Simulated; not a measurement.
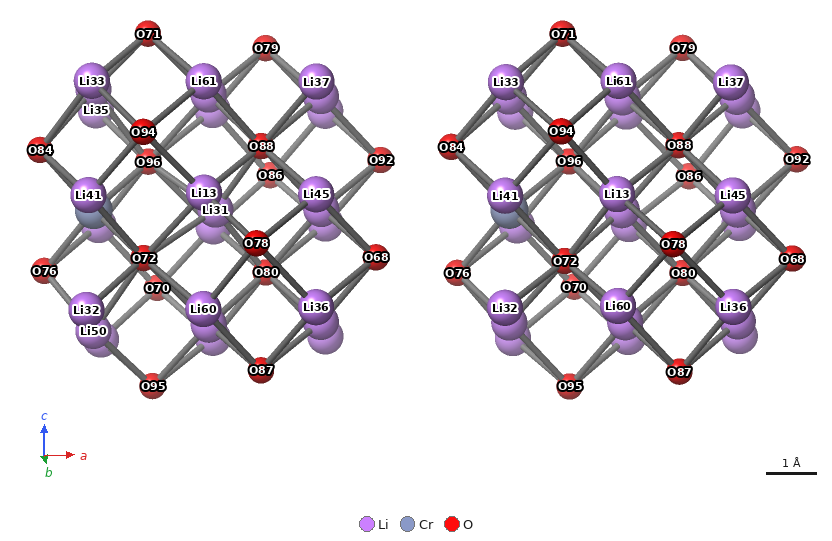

Two geometries of a defect cell of composition Li₆₃CrO₃₂ (cell charge +2), drawn at one scale. One is the start of a relaxation, the other its converged end. A ball-and-stick model of the atoms within 4.2 Å of the atom that moves most (axes of the cell of the calculation (origin shifted)), seen from a free direction.

Theory: DFT, PBEsol, PAW, plane waves. Settings: plane-wave cutoff 420 eV; k-point mesh 1 × 1 × 1; mesh shifted by (0.25, 0.25, 0.25); collinear spin; atoms relaxed in a fixed cell; force threshold 0.03 eV/Å; at most 80 steps.

Q: Which geometry has the lower energy?

A: The left one is the relaxed one. The atoms of the start lie slightly off their symmetric places, so part of the fall in energy undoes that. Over 6 geometry steps the energy falls by 2.201 eV per cell of the calculation. The largest force component goes from 2 to 0.018 eV/Å. A Li atom moves most: 0.19 Å along +a. Largest moves by element: Li 0.19 Å, O 0.12 Å, Cr 0.01 Å. The cell stays as it was. Among the contacts that change: Li–Li 2.340 → 2.133 Å, Li–O 1.903 → 2.105 Å, Cr–Li 2.264 → 2.450 Å, Cr–Li 2.284 → 2.454 Å. Among the angles between lasting bonds that change: O–Li–O 112.0° → 97.4°, O–Li–O 107.2° → 117.8°, O–Li–O 112.4° → 105.7°.

Limits of the set-up: the cell is charged, on a uniform background, and energies carry no finite-size correction.

Time and hardware: the PBEsol relaxation behind this (96 atoms in its input) took 6.4 s (wall time) on one NVIDIA GB200 GPU, with 8 threads of Arm Neoverse V2. Launch command: `dft run in.yaml --threads 8 --pin off --max-ram 118750MiB --runs-dir r --events-out ev --progress --plain --backend cuda --devices 0, --max-vram 170GiB`. The host was shared, so the time is rough. The program was a development build.
